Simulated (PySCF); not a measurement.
Input file:

```
{"job": {"kind": "uv", "xc": "B3LYP", "basis": "def2-SVPD", "nstates": 8, "ntriplets": 3}, "charge": 0, "multiplicity": 1}
N      2.700651     2.159639    -2.020689
C      2.462618     1.201882    -1.424057
C      2.101106     0.106413    -0.717023
C      1.729971    -0.862572    -0.081208
C      1.226926    -1.933536     0.648271
C     -0.063199    -1.971962     1.040946
O     -0.949168    -1.035749     0.784495
Al    -2.022947     0.209678     0.421180
N     -0.941993     1.514133    -0.760112
H      1.901332    -2.738685     0.894106
H     -0.424128    -2.825028     1.611152
H     -3.115123    -0.204259    -0.592881
H     -2.327555     1.126880     1.627646
H     -1.503586     2.344622    -0.930383
H     -0.717120     1.102519    -1.665790
H     -0.065384     1.814970    -0.333726
```

Run with:

```sh
OMP_NUM_THREADS=1 python probes_run.py task.json out
```

Geometry: GFN2-xTB.

These are results of B3LYP/def2-SVPD, SCF density, gas phase (PySCF 2.14.0), not measurements.

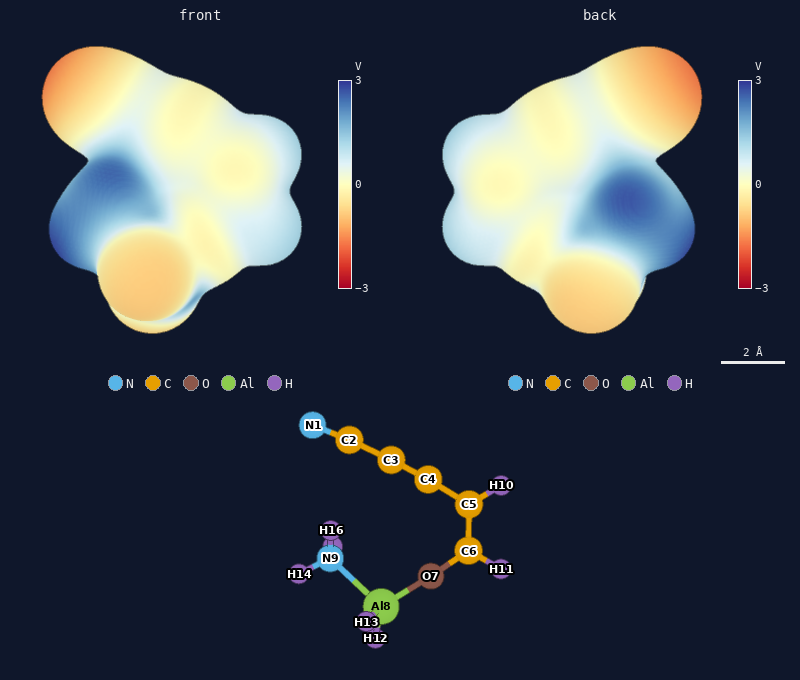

C₅H₇AlN₂O. The molecular electrostatic potential painted on the density surface at 0.002 e/bohr³, seen from the front and from behind; red is negative and blue positive. The bare structure is drawn below in the same view.

Describe the electrostatic potential map.

Answer. The most negative region (about −1.6 V, or −37 kcal/mol for a unit charge) lies over N1, the most positive (about +2.7 V, or +62 kcal/mol for a unit charge) over H14 and H15. N1 is a likely acceptor of a hydrogen bond.

What dipole moment does the calculation give?

Answer. Its dipole moment is 1.54 D.

The TDDFT B3LYP/def2-SVPD run behind this (16 atoms in its input) took 1.8 min of wall time on one thread of Arm Neoverse N1, with a peak memory of 1 GiB. The host was shared with other jobs, which can slow a run.
